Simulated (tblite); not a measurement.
# Run report: CH₅NSSi, geometry relaxation

- system: CH₅NSSi, SMILES N=C[SiH2]S
- method: GFN1-xTB, R-SCC (tblite 0.8.0)

The geometry comes from this level: GFN2-xTB.

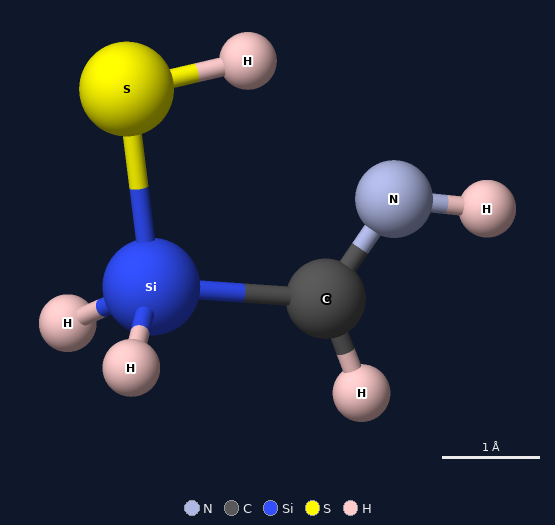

Figure 1. The structure as given in the input (ball-and-stick view, seen at a tilt). Bond lengths as drawn: C–H 1.10 Å, C–N 1.26 Å, C–Si 1.90 Å, H–N 1.02 Å, H–S 1.33 Å, H–Si 1.46 Å and S–Si 2.13 Å.

## Key numbers

| quantity | value |
| --- | --- |
| outcome | converged |
| total energy | −13.568713 hartree |
| basis functions | 36 |
| largest force | 0.001 eV/Å |
| HOMO | −11.19 eV |
| LUMO | −7.93 eV |
| dipole moment | 2.85 D |
| hardware | 1 thread of Intel Xeon @ 2.50GHz (Skylake/Cascade Lake), 189 GiB of memory available, shared host |
| wall time | 1.9 s |
| peak memory | 0.085 GiB |

## The input (xtb_job.py)
```python
"""GFN1-xTB geometry optimisation"""
import json
import numpy as np
from tblite.interface import Calculator
from tblite.interface import symbols_to_numbers
from scipy.optimize import minimize

symbols = list(map(str, np.loadtxt("start.xyz", skiprows=2, usecols=0, dtype=str, ndmin=1)))
numbers = np.array(symbols_to_numbers(symbols))
positions = np.loadtxt("start.xyz", skiprows=2, usecols=(1, 2, 3), ndmin=2) / 0.529177210903

tb = Calculator("GFN1-xTB", numbers, positions, charge=0, uhf=0)
tb.set("verbosity", 0)
tb.set("accuracy", 0.01)
last, frames, energies, grads = [None], [], [], []

def fun(x):
    tb.update(x.reshape(-1, 3))
    last[0] = tb.singlepoint(last[0])
    return float(last[0].get('energy')), last[0].get('gradient').ravel()

def show(x):
    e, g = fun(x)
    frames.append(x.reshape(-1, 3).tolist())
    energies.append(e)
    grads.append(g.reshape(-1, 3).tolist())
    print(f"{len(energies) - 1:4d} {e:16.9f} {np.abs(g).max():12.3e} {np.linalg.norm(g):12.3e}")

print("step      energy/Eh       max grad     grad norm")
show(positions.ravel())
opt = minimize(fun, positions.ravel(), jac=True, method="BFGS", callback=show, options={"gtol": 3e-05, "maxiter": 500})
print("converged:", opt.success, "-", opt.message)
fun(opt.x)
res = last[0]
final = opt.x.reshape(-1, 3)
print("final geometry (angstrom)")
for s, p in zip(symbols, final * 0.529177210903):
    print(f"{s:<2} {p[0]:12.6f} {p[1]:12.6f} {p[2]:12.6f}")
print(f"Total energy: {res.get('energy'):.8f} Eh")
eps = np.atleast_2d(res.get("orbital-energies")) * 27.211386
occ = np.atleast_2d(res.get("orbital-occupations"))
filled = occ.sum(axis=0) if eps.shape[0] == 1 else occ[0]
homo = np.nonzero(filled > 0.5)[0].max()
print("  MO   occupation   energy/eV")
for i in range(max(0, homo - 4), min(eps.shape[1], homo + 5)):
    print(f"{i + 1:4d} {filled[i]:10.4f} {eps[0, i]:12.4f}")
mu = res.get("dipole") * 2.541746
print(f"Dipole moment: {np.linalg.norm(mu):.4f} D, components " + " ".join(f"{c:.4f}" for c in mu))
q = res.get("charges")
print("Charges:", " ".join(f"{s}{i + 1}={c:+.4f}" for i, (s, c) in enumerate(zip(symbols, q))))
out = {k: np.asarray(res.get(k)).tolist() for k in ("energy", "gradient", "charges", "dipole", "orbital-energies", "orbital-occupations")}
out.update(symbols=symbols, positions=(positions * 0.529177210903).tolist(), final=final.tolist(), frames=frames, step_energies=energies, grads=grads, success=bool(opt.success))
json.dump(out, open("results.json", "w"))
```

## File start.xyz
```
9

N     -0.563320     1.390330    -0.439560
C      0.293660     0.527090    -0.754430
Si     0.446650    -1.039640     0.308610
S     -1.043870    -0.801710     1.810940
H     -0.619790     2.221190    -1.028460
H      0.965810     0.629820    -1.616510
H      1.778030    -1.093010     0.902170
H      0.169490    -2.211560    -0.514550
H     -1.426670     0.377490     1.331790
```

Launched with:
```bash
python xtb_job.py
```

## Log
```
step      energy/Eh       max grad     grad norm
   0    -13.564045232    3.005e-02    6.107e-02
   1    -13.565968510    1.385e-02    3.234e-02
   2    -13.566825687    7.080e-03    1.842e-02
   3    -13.567261870    5.674e-03    1.390e-02
   4    -13.567514889    6.873e-03    1.448e-02
   5    -13.567915217    6.390e-03    1.353e-02
   6    -13.568256079    3.883e-03    9.738e-03
   7    -13.568341477    3.336e-03    6.640e-03
   8    -13.568410465    1.603e-03    4.498e-03
   9    -13.568435806    1.631e-03    3.869e-03
  10    -13.568457909    1.608e-03    3.335e-03
  11    -13.568477600    1.490e-03    3.652e-03
  12    -13.568508594    2.005e-03    4.839e-03
  13    -13.568555996    2.828e-03    6.040e-03
  14    -13.568610242    2.986e-03    5.591e-03
  15    -13.568643464    1.800e-03    3.404e-03
  16    -13.568656363    6.625e-04    1.928e-03
  17    -13.568661820    7.372e-04    1.713e-03
  18    -13.568666711    7.218e-04    1.788e-03
  19    -13.568672837    8.138e-04    1.927e-03
  20    -13.568680396    8.040e-04    2.077e-03
  21    -13.568688296    7.999e-04    2.050e-03
  22    -13.568694469    6.483e-04    1.668e-03
  23    -13.568698107    4.836e-04    1.221e-03
  24    -13.568700379    4.888e-04    1.074e-03
  25    -13.568702510    4.700e-04    1.119e-03
  26    -13.568704611    3.551e-04    1.065e-03
  27    -13.568706120    2.808e-04    8.019e-04
  28    -13.568706999    2.830e-04    6.343e-04
  29    -13.568707727    3.602e-04    6.933e-04
  30    -13.568708750    3.503e-04    8.583e-04
  31    -13.568710075    3.507e-04    8.995e-04
  32    -13.568711167    2.515e-04    6.420e-04
  33    -13.568711658    1.633e-04    3.609e-04
  34    -13.568711848    1.146e-04    3.110e-04
  35    -13.568712025    1.343e-04    3.515e-04
  36    -13.568712307    2.017e-04    4.176e-04
  37    -13.568712721    2.457e-04    4.429e-04
  38    -13.568713050    1.915e-04    3.204e-04
  39    -13.568713178    8.978e-05    1.387e-04
  40    -13.568713201    3.071e-05    5.993e-05
  41    -13.568713206    2.127e-05    4.807e-05
converged: True - Optimization terminated successfully.
final geometry (angstrom)
N     -0.543029     1.382296    -0.461977
C      0.340222     0.512560    -0.795288
Si     0.392911    -1.002877     0.339370
S     -1.033510    -0.842254     1.834376
H     -0.573321     2.205297    -1.072774
H      0.971210     0.712143    -1.677312
H      1.740951    -1.113267     0.878436
H      0.192229    -2.188745    -0.481133
H     -1.487674     0.334848     1.436301
Total energy: -13.56871321 Eh
  MO   occupation   energy/eV
   8     2.0000     -12.7126
   9     2.0000     -12.5597
  10     2.0000     -12.3186
  11     2.0000     -11.6454
  12     2.0000     -11.1945
  13     0.0000      -7.9256
  14     0.0000      -4.9962
  15     0.0000      -4.7805
  16     0.0000      -3.4297
Dipole moment: 2.8523 D, components 0.5915 1.8267 -2.1092
Charges: N1=-0.3833 C2=+0.0923 Si3=+0.2303 S4=-0.1797 H5=+0.1966 H6=+0.0125 H7=-0.0719 H8=-0.0719 H9=+0.1749
```

## Trajectory as extended XYZ (Å, eV, eV/Å), 12 of the 42 frames kept, from step=0 to step=41
```
9
Properties=species:S:1:pos:R:3:forces:R:3 step=0 energy=-369.09647
N    -0.5633    1.3903   -0.4396   -1.0429   0.9495   0.4613
C     0.2937    0.5271   -0.7544    1.2624  -1.5455  -0.2389
Si    0.4466   -1.0396    0.3086   -1.0707   0.2652   1.0014
S    -1.0439   -0.8017    1.8109    0.6621  -0.1883  -0.5985
H    -0.6198    2.2212   -1.0285    0.1027   0.1182  -0.2149
H     0.9658    0.6298   -1.6165   -0.0315   0.5044  -0.3576
H     1.7780   -1.0930    0.9022   -0.0795  -0.1198  -0.1840
H     0.1695   -2.2116   -0.5145    0.2074   0.0795   0.0705
H    -1.4267    0.3775    1.3318   -0.0099  -0.0631   0.0606
9
Properties=species:S:1:pos:R:3:forces:R:3 step=4 energy=-369.19089
N    -0.5649    1.3880   -0.4360   -0.0228   0.0890  -0.0449
C     0.3090    0.5060   -0.7551    0.1904  -0.0482  -0.1806
Si    0.4099   -1.0336    0.3454    0.1421   0.0153  -0.1735
S    -1.0278   -0.8086    1.7985   -0.2968  -0.0174   0.3534
H    -0.6112    2.2211   -1.0386    0.1285  -0.2076   0.0127
H     0.9615    0.6588   -1.6340   -0.1164   0.2170  -0.0303
H     1.7671   -1.1006    0.8893   -0.1445  -0.0836  -0.1128
H     0.1829   -2.2023   -0.5059    0.1214   0.1004   0.1230
H    -1.4265    0.3713    1.3364   -0.0019  -0.0648   0.0530
9
Properties=species:S:1:pos:R:3:forces:R:3 step=7 energy=-369.21338
N    -0.5549    1.3780   -0.4399   -0.0899   0.0172   0.0896
C     0.3227    0.5024   -0.7677    0.0428   0.0175  -0.0662
Si    0.3960   -1.0259    0.3549   -0.0352   0.1715  -0.0964
S    -1.0442   -0.8155    1.8231   -0.0302  -0.0341   0.0633
H    -0.5921    2.2029   -1.0467    0.0500  -0.0265  -0.0380
H     0.9492    0.6999   -1.6513    0.0510   0.0033  -0.0556
H     1.7471   -1.1144    0.8705    0.0933  -0.0335   0.0709
H     0.2035   -2.1880   -0.4886   -0.0254  -0.1161  -0.0317
H    -1.4273    0.3606    1.3457   -0.0565   0.0007   0.0642
9
Properties=species:S:1:pos:R:3:forces:R:3 step=11 energy=-369.21708
N    -0.5564    1.3769   -0.4375    0.0239   0.0204  -0.0470
C     0.3251    0.5075   -0.7747    0.0358  -0.0214  -0.0246
Si    0.3922   -1.0144    0.3500    0.0659  -0.0713  -0.0193
S    -1.0458   -0.8190    1.8279    0.0310  -0.0066  -0.0281
H    -0.5858    2.1977   -1.0499   -0.0194   0.0354  -0.0052
H     0.9522    0.7069   -1.6595   -0.0062   0.0187  -0.0032
H     1.7497   -1.1191    0.8742   -0.0570   0.0035   0.0058
H     0.2036   -2.1944   -0.4868   -0.0148   0.0326   0.0449
H    -1.4347    0.3578    1.3563   -0.0592  -0.0113   0.0766
9
Properties=species:S:1:pos:R:3:forces:R:3 step=15 energy=-369.22160
N    -0.5488    1.3778   -0.4486    0.0136   0.0067  -0.0254
C     0.3355    0.5143   -0.7925    0.0696  -0.0926  -0.0020
Si    0.3983   -1.0093    0.3385    0.0137   0.0317  -0.0404
S    -1.0333   -0.8283    1.8223   -0.0432  -0.0134   0.0592
H    -0.5807    2.2003   -1.0581   -0.0301   0.0532  -0.0067
H     0.9596    0.7242   -1.6786   -0.0183  -0.0199   0.0375
H     1.7419   -1.1266    0.8864    0.0088   0.0204  -0.0176
H     0.1969   -2.2013   -0.4725    0.0002   0.0150  -0.0224
H    -1.4693    0.3488    1.4031   -0.0144  -0.0011   0.0178
9
Properties=species:S:1:pos:R:3:forces:R:3 step=19 energy=-369.22240
N    -0.5452    1.3771   -0.4528   -0.0075   0.0013   0.0073
C     0.3392    0.5111   -0.7938   -0.0224   0.0402  -0.0061
Si    0.3977   -1.0071    0.3374   -0.0125  -0.0238   0.0333
S    -1.0347   -0.8303    1.8256    0.0030  -0.0015  -0.0024
H    -0.5827    2.2038   -1.0586    0.0114  -0.0205   0.0013
H     0.9607    0.7224   -1.6781    0.0418  -0.0268  -0.0241
H     1.7424   -1.1245    0.8852   -0.0076   0.0183  -0.0192
H     0.1962   -2.1999   -0.4742    0.0011   0.0258  -0.0092
H    -1.4737    0.3473    1.4093   -0.0074  -0.0129   0.0191
9
Properties=species:S:1:pos:R:3:forces:R:3 step=22 energy=-369.22299
N    -0.5418    1.3769   -0.4576   -0.0304   0.0137   0.0270
C     0.3429    0.5121   -0.7982    0.0032  -0.0167   0.0045
Si    0.3943   -1.0046    0.3392    0.0282  -0.0079  -0.0253
S    -1.0354   -0.8343    1.8298    0.0013  -0.0051   0.0025
H    -0.5826    2.2052   -1.0602    0.0216  -0.0132  -0.0176
H     0.9685    0.7181   -1.6824    0.0081  -0.0127   0.0052
H     1.7424   -1.1202    0.8822   -0.0288   0.0130  -0.0133
H     0.1952   -2.1960   -0.4771   -0.0020   0.0333   0.0113
H    -1.4834    0.3428    1.4242   -0.0014  -0.0043   0.0056
9
Properties=species:S:1:pos:R:3:forces:R:3 step=26 energy=-369.22326
N    -0.5423    1.3772   -0.4572    0.0167  -0.0055  -0.0171
C     0.3427    0.5114   -0.7977   -0.0124   0.0106   0.0076
Si    0.3943   -1.0035    0.3384   -0.0183   0.0121   0.0109
S    -1.0350   -0.8363    1.8309    0.0105  -0.0034  -0.0088
H    -0.5802    2.2039   -1.0624    0.0107  -0.0056  -0.0084
H     0.9712    0.7141   -1.6814   -0.0156   0.0043   0.0158
H     1.7405   -1.1165    0.8794    0.0133   0.0040   0.0061
H     0.1945   -2.1911   -0.4783   -0.0064  -0.0091  -0.0109
H    -1.4856    0.3409    1.4283    0.0014  -0.0073   0.0048
9
Properties=species:S:1:pos:R:3:forces:R:3 step=30 energy=-369.22337
N    -0.5414    1.3778   -0.4592   -0.0166   0.0146   0.0055
C     0.3427    0.5114   -0.7977    0.0046  -0.0084   0.0029
Si    0.3932   -1.0019    0.3384    0.0155  -0.0180  -0.0034
S    -1.0339   -0.8385    1.8314   -0.0095  -0.0062   0.0161
H    -0.5770    2.2031   -1.0658    0.0044   0.0097  -0.0132
H     0.9713    0.7136   -1.6803    0.0030   0.0044  -0.0060
H     1.7406   -1.1143    0.8791   -0.0010   0.0014   0.0000
H     0.1930   -2.1897   -0.4797   -0.0015   0.0015  -0.0006
H    -1.4884    0.3384    1.4337    0.0010   0.0010  -0.0012
9
Properties=species:S:1:pos:R:3:forces:R:3 step=34 energy=-369.22346
N    -0.5424    1.3799   -0.4603    0.0014   0.0034  -0.0040
C     0.3414    0.5115   -0.7958   -0.0038   0.0043  -0.0004
Si    0.3935   -1.0035    0.3392   -0.0038   0.0048   0.0005
S    -1.0340   -0.8404    1.8332    0.0029  -0.0038   0.0003
H    -0.5739    2.2035   -1.0700   -0.0025   0.0039  -0.0019
H     0.9706    0.7133   -1.6786    0.0016  -0.0035   0.0031
H     1.7415   -1.1122    0.8788   -0.0021  -0.0059  -0.0008
H     0.1917   -2.1889   -0.4817    0.0036  -0.0011   0.0040
H    -1.4883    0.3367    1.4351    0.0027  -0.0022  -0.0008
9
Properties=species:S:1:pos:R:3:forces:R:3 step=37 energy=-369.22348
N    -0.5429    1.3812   -0.4609    0.0015   0.0001  -0.0042
C     0.3405    0.5119   -0.7953   -0.0028   0.0073   0.0000
Si    0.3932   -1.0032    0.3394   -0.0046   0.0009   0.0040
S    -1.0339   -0.8414    1.8340   -0.0004   0.0108  -0.0074
H    -0.5739    2.2045   -1.0712    0.0001  -0.0002  -0.0002
H     0.9708    0.7123   -1.6776   -0.0003  -0.0011   0.0015
H     1.7412   -1.1128    0.8784    0.0008  -0.0029   0.0005
H     0.1922   -2.1887   -0.4815    0.0011  -0.0022   0.0007
H    -1.4872    0.3362    1.4345    0.0046  -0.0126   0.0052
9
Properties=species:S:1:pos:R:3:forces:R:3 step=41 energy=-369.22350
N    -0.5430    1.3823   -0.4620   -0.0011  -0.0005  -0.0004
C     0.3402    0.5126   -0.7953    0.0008   0.0003   0.0010
Si    0.3929   -1.0029    0.3394    0.0002  -0.0001  -0.0003
S    -1.0335   -0.8423    1.8344    0.0000   0.0001   0.0002
H    -0.5733    2.2053   -1.0728   -0.0001  -0.0001  -0.0002
H     0.9712    0.7121   -1.6773    0.0001  -0.0001   0.0003
H     1.7409   -1.1133    0.8784    0.0000  -0.0007  -0.0006
H     0.1922   -2.1887   -0.4811    0.0004   0.0001  -0.0003
H    -1.4877    0.3348    1.4363   -0.0004   0.0010   0.0003
```

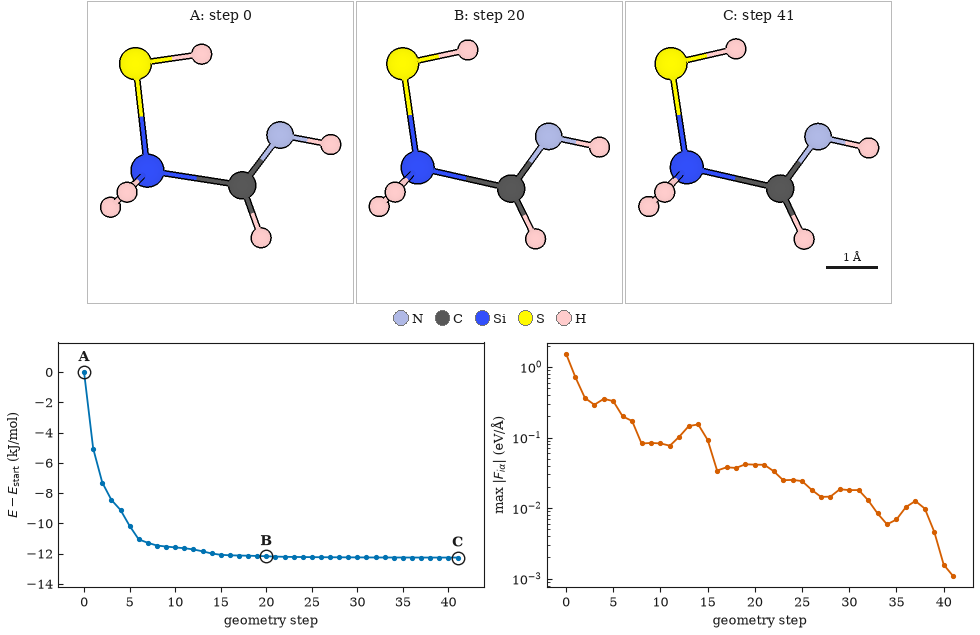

Figure 2. Frames of the relaxation (ball-and-stick view, seen at a tilt) above the curves, on which the letters mark them (steps are counted from 0).

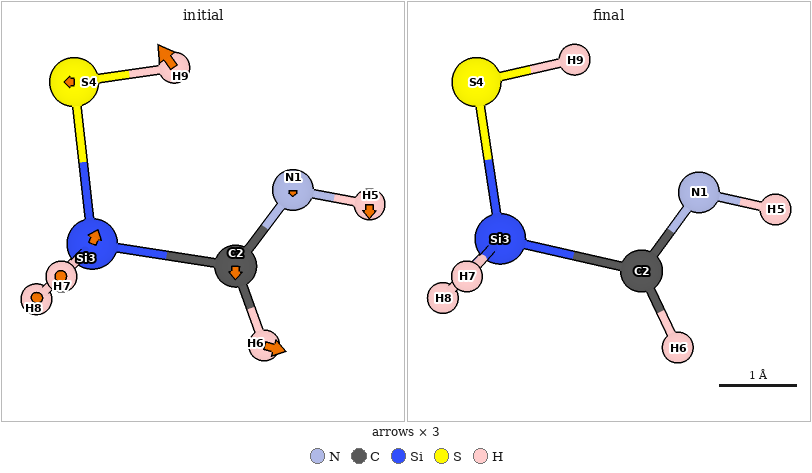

Figure 3. Before (left) and after (right) the relaxation, at one scale (ball-and-stick view, seen at a tilt). The orange arrows give the displacements, magnified 3 times. Over 41 geometry steps the energy falls by 12.3 kJ/mol. Largest force component: 1.5 eV/Å at the start, 0.0011 eV/Å at the end. H9 moves most after the best rigid fit: 0.13 Å. Largest moves by element: H 0.13 Å, Si 0.07 Å, C 0.06 Å, S 0.05 Å, N 0.03 Å. Among the contacts that change: Si3–S4 2.130 → 2.073 Å, N1–C2 1.256 → 1.284 Å, S4–H9 1.329 → 1.323 Å, C2–Si3 1.900 → 1.894 Å. Among the angles that change: Si3–C2–H6 117.9° → 127.5°, C2–Si3–S4 104.3° → 110.5°, H7–Si3–H8 111.9° → 105.9°. (Atoms are counted from 1 in the order of the input.)

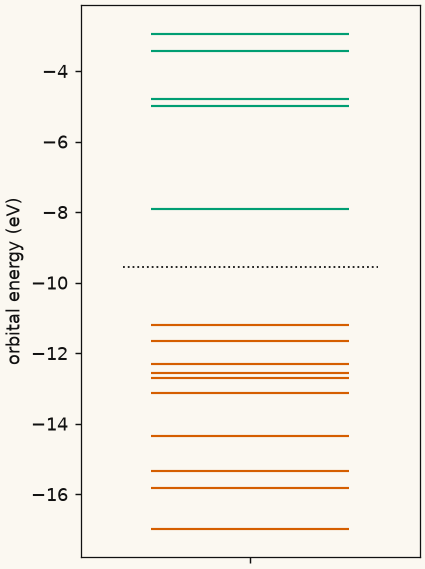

Figure 4. Orbital energies near the frontier; the dotted line parts filled from empty levels, and levels within 0.02 eV of each other stand side by side. Highest filled −11.19 eV, lowest empty −7.93 eV, 3.26 eV apart.
